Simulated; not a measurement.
## Geometry relaxation of GaSiH₇O₂ (part 1 of 2)

System: GaSiH₇O₂.
Method: RKS PBE-D4/def2-SVP.

The input holds or restrains some coordinates. It belongs to a series of runs on one base structure; here: pulled along the bonds that form and break, towards end B.

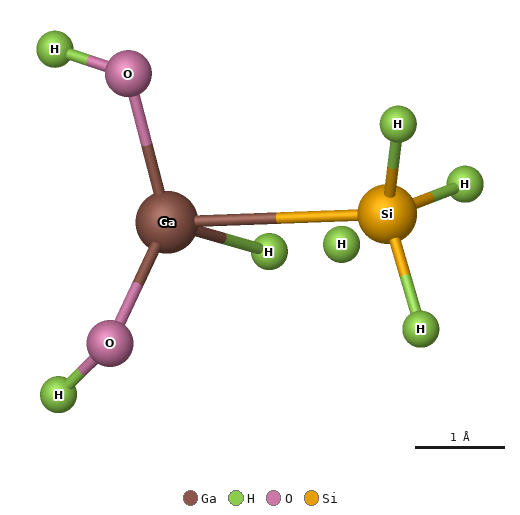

Figure 1. The starting structure (ball-and-stick view, seen on its broad side). Sticks mark near contacts. Bond lengths as drawn: Ga–H 1.92 Å, Ga–O 1.79 Å, Ga–Si 2.63 Å, H–O 1.01 Å and H–Si 1.46 Å.

## Input
```yaml
crystal:
  periodic: [false, false, false]
  atoms:
    - { symbol: Ga, position_ang: [0.0, 0.0, 0.0] }
    - { symbol: H, position_ang: [0.0, 0.0, 1.92] }
    - { symbol: O, position_ang: [1.5501, 0.0, -0.895] }
    - { symbol: H, position_ang: [1.85, -0.9519, -1.0499] }
    - { symbol: O, position_ang: [-1.5501, 0.0, -0.895] }
    - { symbol: H, position_ang: [-2.0598, -0.8467, -0.6865] }
    - { symbol: Si, position_ang: [0.1179, 2.493, 0.8293] }
    - { symbol: H, position_ang: [0.6941, 2.5339, 2.1701] }
    - { symbol: H, position_ang: [0.9521, 3.2709, -0.0821] }
    - { symbol: H, position_ang: [-1.2271, 3.0603, 0.8608] }
    - { symbol: H, position_ang: [0.0461, 0.9745, 1.9843] }
basis:
  gaussian: { orbitals: def2-SVP }
hamiltonian:
  xc: pbe
  dispersion: d4
relax:
  f_tol: 0.15
  max_steps: 25
  restrain:
    - { distance: [0, 6], at: 2.33, k: 30.0 }
    - { distance: [10, 1], at: 0.66, k: 30.0 }
    - { distance: [0, 1], at: 2.77, k: 30.0 }
    - { distance: [10, 6], at: 2.66, k: 30.0 }
```

Run as:
```bash
dft run input.yaml --threads 4 --pin off --max-ram 5120MiB --backend cpu --events-out ev --progress --plain --runs-dir out
```

## What the program printed
```
The last accepted step is kept in [file] (removed where the run ends without a failure and the disk answers)
Engine: dft, x86_64-unknown-linux-gnu
Functional definition: PBE
  parameter kappa = 0.804
  parameter beta = 0.06672455060314922
  exchange = pbe_x(kappa = kappa, mu = beta*pi^2/3)
  correlation = pbe_c(beta = beta)
1243 factors; their error is unknown
mean field evaluation 1: about -64418.4022 eV, gradient 8.6e1 eV
mean field evaluation 2: about -64261.0557 eV, gradient 2.5e2 eV
mean field evaluation 4: about -64429.6778 eV, gradient 3.1e1 eV
mean field evaluation 8: about -64432.3685 eV, gradient 4.7e-1 eV
mean field evaluation 16: about -64432.3030 eV, gradient 3.2e-4 eV
mean field -64432.30304860 eV, -2367.8434632523 hartree, gradient 1.4e-5 eV, S^2 0.000000; 1 other end points of the search recorded, 0 dependent functions left out
the calculation of the forces begins
reference -64432.30309222 eV, -2367.8434648555 hartree; 34, 34 occupied and 79, 79 virtual orbitals, 1243 factors
relax step   1: F+E_penalty+E_count = -64432.54807436 eV  Δ(F+E_penalty+E_count) = +0.000e0 eV  max|allowed force component| = 3.510e0 eV/Å  E_restraint = 22.15683843 eV  max|allowed force component, restraints' pulls added| = 2.933e1 eV/Å  Δτ_max = 0.0000 Å  (42 SCF iters, accepted)
  distance Ga 0 - Si 6 = 2.6300 Å
  distance H 10 - H 1 = 0.9777 Å
  distance Ga 0 - H 1 = 1.9200 Å
  distance H 10 - Si 6 = 1.9092 Å
these checks for a lower state are left out or cut short: starts, cluster_reference, orbital_swaps, neighbouring_geometries, increment
1243 factors; their error is unknown
mean field -64433.46840059 eV, -2367.8862891483 hartree, gradient 2.2e-5 eV, S^2 0.000000; 0 other end points of the search recorded, 0 dependent functions left out
[... from here on the field's lines of each further geometry are left out, up to the last ...]
relax step   2: F+E_penalty+E_count = -64433.69301185 eV  Δ(F+E_penalty+E_count) = -1.145e0 eV  max|allowed force component| = 3.854e0 eV/Å  E_restraint = 8.61606728 eV  max|allowed force component, restraints' pulls added| = 1.658e1 eV/Å  Δτ_max = 0.1945 Å  (33 SCF iters, accepted)
relax step   3: F+E_penalty+E_count = -64434.26630121 eV  Δ(F+E_penalty+E_count) = -5.733e-1 eV  max|allowed force component| = 3.997e0 eV/Å  E_restraint = 1.91376073 eV  max|allowed force component, restraints' pulls added| = 7.915e0 eV/Å  Δτ_max = 0.1947 Å  (35 SCF iters, accepted)
relax step   4: F+E_penalty+E_count = -64434.84092514 eV  Δ(F+E_penalty+E_count) = -5.746e-1 eV  max|allowed force component| = 3.898e0 eV/Å  E_restraint = 0.05246397 eV  max|allowed force component, restraints' pulls added| = 3.287e0 eV/Å  Δτ_max = 0.1943 Å  (35 SCF iters, accepted)
relax step   5: F+E_penalty+E_count = -64435.22778439 eV  Δ(F+E_penalty+E_count) = -3.869e-1 eV  max|allowed force component| = 2.067e0 eV/Å  E_restraint = 0.07840501 eV  max|allowed force component, restraints' pulls added| = 1.012e0 eV/Å  Δτ_max = 0.1950 Å  (35 SCF iters, accepted)
relax step   6: F+E_penalty+E_count = -64435.32439272 eV  Δ(F+E_penalty+E_count) = -9.661e-2 eV  max|allowed force component| = 1.920e0 eV/Å  E_restraint = 0.06966962 eV  max|allowed force component, restraints' pulls added| = 5.839e-1 eV/Å  Δτ_max = 0.2000 Å  (29 SCF iters, accepted)
relax step   7: F+E_penalty+E_count = -64435.38738718 eV  Δ(F+E_penalty+E_count) = -6.299e-2 eV  max|allowed force component| = 1.827e0 eV/Å  E_restraint = 0.06438592 eV  max|allowed force component, restraints' pulls added| = 2.257e-1 eV/Å  Δτ_max = 0.2000 Å  (34 SCF iters, accepted)
relax step   8: F+E_penalty+E_count = -64435.40909573 eV  Δ(F+E_penalty+E_count) = -2.171e-2 eV  max|allowed force component| = 1.695e0 eV/Å  E_restraint = 0.06918672 eV  max|allowed force component, restraints' pulls added| = 2.059e-1 eV/Å  Δτ_max = 0.2000 Å  (29 SCF iters, accepted)
relax step   9: F+E_penalty+E_count = -64435.44205161 eV  Δ(F+E_penalty+E_count) = -3.296e-2 eV  max|allowed force component| = 8.246e-1 eV/Å  E_restraint = 0.11589870 eV  max|allowed force component, restraints' pulls added| = 1.436e0 eV/Å  Δτ_max = 0.1450 Å  (29 SCF iters, rejected (line search))
relax step  10: F+E_penalty+E_count = -64435.42682969 eV  Δ(F+E_penalty+E_count) = -1.773e-2 eV  max|allowed force component| = 1.424e0 eV/Å  E_restraint = 0.07703785 eV  max|allowed force component, restraints' pulls added| = 4.976e-1 eV/Å  Δτ_max = 0.0707 Å  (28 SCF iters, accepted)
relax step  11: F+E_penalty+E_count = -64435.42779211 eV  Δ(F+E_penalty+E_count) = -9.624e-4 eV  max|allowed force component| = 1.566e0 eV/Å  E_restraint = 0.06679003 eV  max|allowed force component, restraints' pulls added| = 1.616e-1 eV/Å  Δτ_max = 0.1000 Å  (28 SCF iters, accepted)
relax step  12: F+E_penalty+E_count = -64435.43450906 eV  Δ(F+E_penalty+E_count) = -6.717e-3 eV  max|allowed force component| = 1.488e0 eV/Å  E_restraint = 0.06855407 eV  max|allowed force component, restraints' pulls added| = 2.316e-1 eV/Å  Δτ_max = 0.1463 Å  (28 SCF iters, accepted)
relax step  13: F+E_penalty+E_count = -64435.43996427 eV  Δ(F+E_penalty+E_count) = -5.455e-3 eV  max|allowed force component| = 1.344e0 eV/Å  E_restraint = 0.07147916 eV  max|allowed force component, restraints' pulls added| = 3.008e-1 eV/Å  Δτ_max = 0.0715 Å  (29 SCF iters, accepted)
the calculation of the forces begins
reference -64435.21871141 eV, -2367.9506118845 hartree; 34, 34 occupied and 79, 79 virtual orbitals, 1243 factors
relax step  14: F+E_penalty+E_count = -64435.43351506 eV  Δ(F+E_penalty+E_count) = +6.449e-3 eV  max|allowed force component| = 1.470e0 eV/Å  E_restraint = 0.06135847 eV  max|allowed force component, restraints' pulls added| = 2.226e-2 eV/Å  Δτ_max = 0.0319 Å  (30 SCF iters, accepted)
  distance Ga 0 - Si 6 = 2.3428 Å
  distance H 10 - H 1 = 0.7221 Å
  distance Ga 0 - H 1 = 2.7723 Å
  distance H 10 - Si 6 = 2.6678 Å
1243 factors; their error is unknown
mean field evaluation 128: about -64435.2829 eV, gradient 1.0e0 eV
```

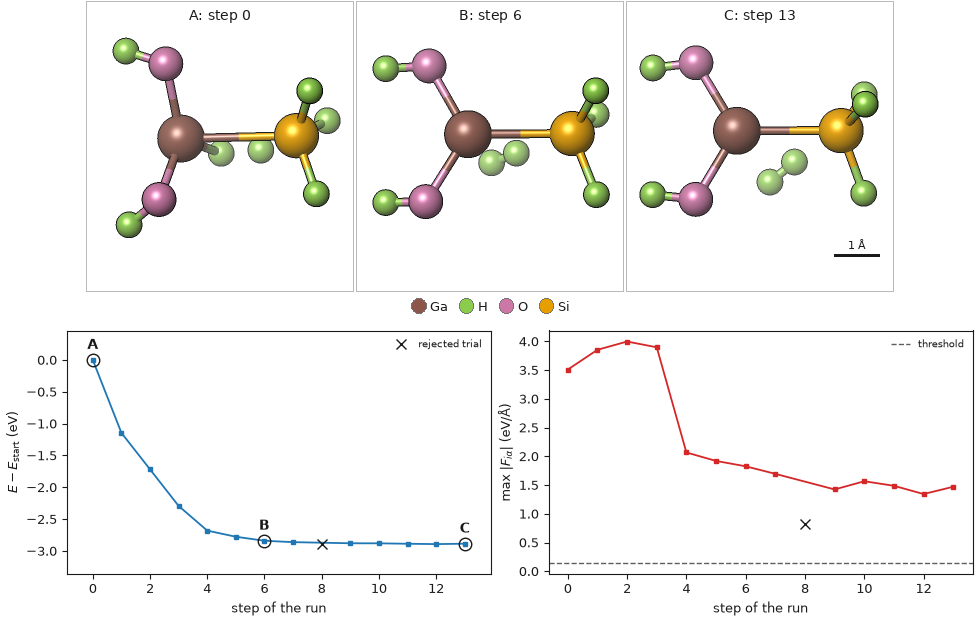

Figure 2. Frames of the restrained relaxation (ball-and-stick view, seen on its broad side) above the curves, on which the letters mark them (the first geometry is step 0 here and step 1 in the log).

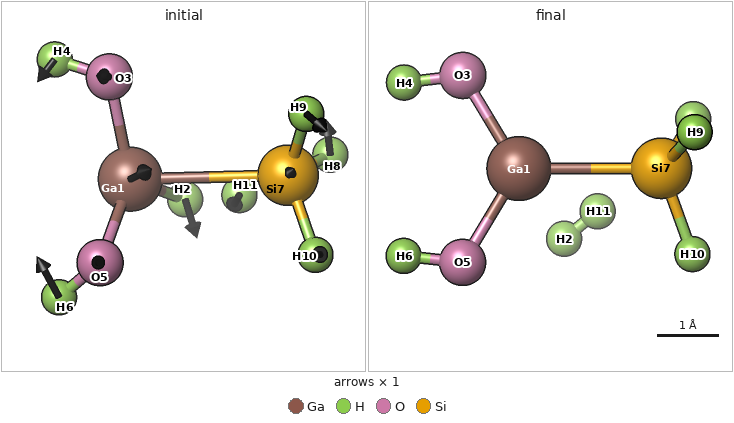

Figure 3. Before (left) and after (right) the restrained relaxation, at one scale (ball-and-stick view, seen on its broad side). The black arrows give the displacements, at true length. The atom that moves furthest after the best rigid fit is H6 (0.80 Å). By element the largest moves are H 0.80 Å, Ga 0.68 Å, O 0.35 Å, Si 0.23 Å. Among the contacts that change: Ga1–H2 1.920 → 2.772 Å, Ga1–Si7 2.630 → 2.343 Å, H2–H11 0.978 → 0.722 Å, Si7–H8 1.460 → 1.506 Å. New bonds form: H2–H11 (0.98 → 0.72 Å). Among the angles that change: O3–Ga1–Si7 96.8° → 120.8°, O5–Ga1–Si7 101.3° → 120.6°, Ga1–O3–H4 109.5° → 114.4°. The energy falls by 2.885 eV in 13 geometry steps. The largest force component goes from 3.5 to 1.5 eV/Å. The line search rejected the trial step at point 8 (counted from 0) and went back. (Atoms are counted from 1 in the order of the input.)

```
mean field -64435.21866949 eV, -2367.9506103438 hartree, gradient 1.1e-5 eV, S^2 0.000000; 1 other end points of the search recorded, 0 dependent functions left out
the calculation of the forces begins
reference -64435.21871141 eV, -2367.9506118845 hartree; 34, 34 occupied and 79, 79 virtual orbitals, 1243 factors
Total energy: -64435.43355698 eV, -2367.9585073135 hartree
Atom 0 at     0.094682     0.573749    -0.335880 Å, force    -0.001322    -0.309171    -0.228410 eV/Å
Atom 1 at    -0.584515     0.063289     2.303027 Å, force    -1.186658    -1.470463    -0.122471 eV/Å
Atom 2 at     1.606693    -0.325584    -0.769252 Å, force     0.002880    -0.006665     0.000453 eV/Å
Atom 3 at     1.454605    -1.210656    -1.147655 Å, force     0.000539    -0.002019     0.000501 eV/Å
Atom 4 at    -1.505952    -0.199581    -0.686374 Å, force     0.000077    -0.011608    -0.005091 eV/Å
Atom 5 at    -1.443843    -1.066016    -1.128158 Å, force    -0.003809     0.000286     0.002086 eV/Å
Atom 6 at     0.202955     2.672823     0.698964 Å, force     0.044044     0.515667     0.011409 eV/Å
Atom 7 at     1.224894     2.624042     1.804114 Å, force     0.001371    -0.002623     0.001420 eV/Å
Atom 8 at     0.593807     3.769797    -0.255239 Å, force     0.001266     0.009023     0.000974 eV/Å
Atom 9 at    -1.134937     3.008078     1.298535 Å, force     0.001940    -0.001868     0.004998 eV/Å
Atom 10 at    -0.135087     0.624059     2.373918 Å, force     1.139673     1.279443     0.334130 eV/Å
Dipole moment:    -0.032496    -0.309500    -0.061901 e Å
```

## Trajectory as extended XYZ (Å, eV, eV/Å), 14 frames, from step=1 to step=14
```
11
Properties=species:S:1:pos:R:3:forces:R:3 step=1 energy=-64432.54807
Ga    0.0000    0.0000    0.0000    0.1232   3.5099   0.6098
H     0.0000    0.0000    1.9200   -0.1024  -0.2289   0.9660
O     1.5501    0.0000   -0.8950    1.0865  -2.2336  -0.0559
H     1.8500   -0.9519   -1.0499   -0.1756   1.2691   0.0421
O    -1.5501    0.0000   -0.8950   -1.4233  -2.1171   0.5504
H    -2.0598   -0.8467   -0.6865    0.4519   1.1757  -0.5042
Si    0.1179    2.4930    0.8293   -0.4512  -0.9362  -1.9669
H     0.6941    2.5339    2.1701    0.4044   0.2279   1.2613
H     0.9521    3.2709   -0.0821    0.6558   0.6984  -0.3125
H    -1.2271    3.0603    0.8608   -0.7552   0.5468   0.2736
H     0.0461    0.9745    1.9843    0.1860  -1.9118  -0.8637
11
Properties=species:S:1:pos:R:3:forces:R:3 step=2 energy=-64433.69301
Ga    0.0027    0.1127   -0.1228    0.0632   3.8540   0.4986
H    -0.0001    0.0194    2.1135   -0.1305  -0.5810   0.8472
O     1.5759   -0.0102   -0.9080    1.3434  -1.8687  -0.2848
H     1.8498   -0.9511   -1.0499    0.1259   0.5508  -0.2576
O    -1.5754   -0.0097   -0.9070   -1.4721  -1.7740   0.0196
H    -2.0584   -0.8457   -0.6868    0.0286   0.5193  -0.4261
Si    0.1162    2.5241    0.7243   -0.3239  -1.9174   0.6075
H     0.6893    2.5357    2.1594   -0.0916  -0.0429  -0.3719
H     0.9682    3.2889   -0.0976    1.0851   1.4221  -1.0815
H    -1.2360    3.0679    0.8610   -0.7044   0.5072   0.0115
H     0.0412    0.8020    2.0699    0.0763  -0.6695   0.4374
```

Cost: a run of the PBE-D4/def2-SVP relaxation behind this (11 atoms in its input) needed 24 s of wall time on 4 threads of Intel Xeon Platinum 8259CL (Skylake/Cascade Lake), with a peak memory of 0.19 GiB. The host was shared, and the program was a development build.
